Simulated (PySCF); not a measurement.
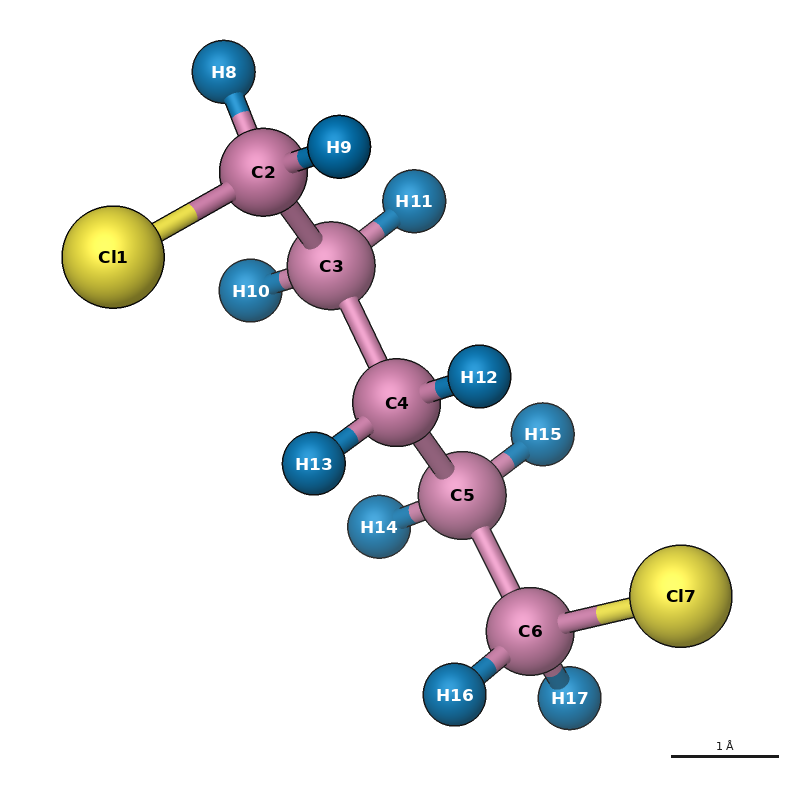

Numbered structure. The geometry was computed by an optimisation with PBE0-D3(BJ)/def2-SVP. No frequency run is at hand to confirm it as a minimum.

**Describe the coordination of atom 3.**

C3 has 4 neighbours (C2 at 1.51, C4 at 1.52, H10 at 1.10, H11 at 1.11 Å); the arrangement is tetrahedral.

**What is the geometry at C4?**

C4 has 4 neighbours (C3 at 1.52, C5 at 1.52, H12 at 1.10, H13 at 1.10 Å); the arrangement is tetrahedral.

**How are the neighbours of atom 2 arranged?**

C2 has 4 neighbours (Cl1 at 1.79, C3 at 1.51, H8 at 1.10, H9 at 1.10 Å); the arrangement is tetrahedral.

**What is the dihedral angle C2–C3–C4–C5?**

179° in size, that is anti.

The PBE0-D3(BJ)/def2-SVP geometry optimisation behind this (17 atoms in its input) needed 42 s of wall time on one thread (processor not recorded).
